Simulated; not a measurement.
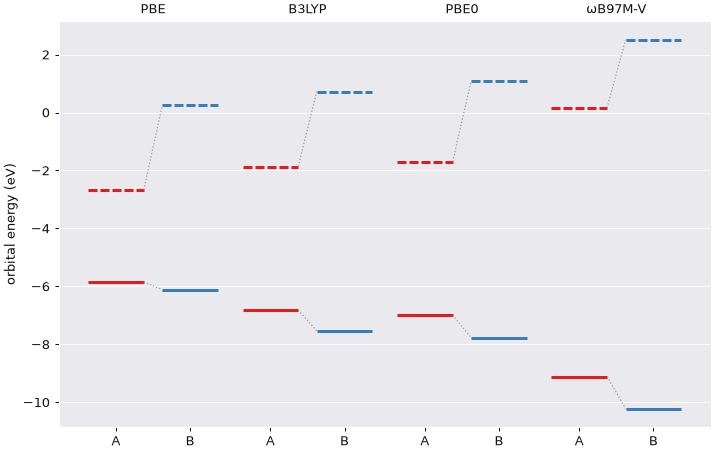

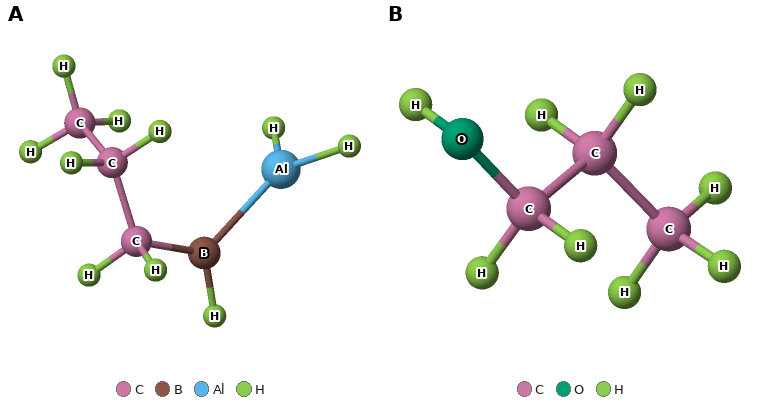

One change: A, C₃H₁₀AlB (SMILES CCC[BH][AlH2]), becomes B, C₃H₈O (SMILES CCCO). AlBH₃ (bound through B) on C is replaced by OH. HOMO (solid) and LUMO (dashed) computed in def2-TZVPP at PBE0-D4/def2-TZVP geometries, both minima by their frequencies, gas phase. Empty levels above zero depend strongly on the basis.

> What does the change do to HOMO and LUMO?

PBE: the HOMO falls by 0.26 eV, the LUMO rises by 2.91 eV, and the separation goes from 3.19 to 6.36 eV. B3LYP: the HOMO falls by 0.71 eV, the LUMO rises by 2.58 eV, and the separation goes from 4.95 to 8.25 eV. PBE0: the HOMO falls by 0.78 eV, the LUMO rises by 2.79 eV, and the separation goes from 5.30 to 8.86 eV. ωB97M-V: the HOMO falls by 1.10 eV, the LUMO rises by 2.34 eV, and the separation goes from 9.28 to 12.73 eV.

> Do the functionals agree on the effect?

They agree on the direction for both levels; the HOMO shift lies between −1.10 and −0.26 eV and the LUMO shift between 2.34 and 2.91 eV, while the separations themselves differ by up to 6.4 eV between functionals.

Known limits of this run: one conformer of each flexible molecule.
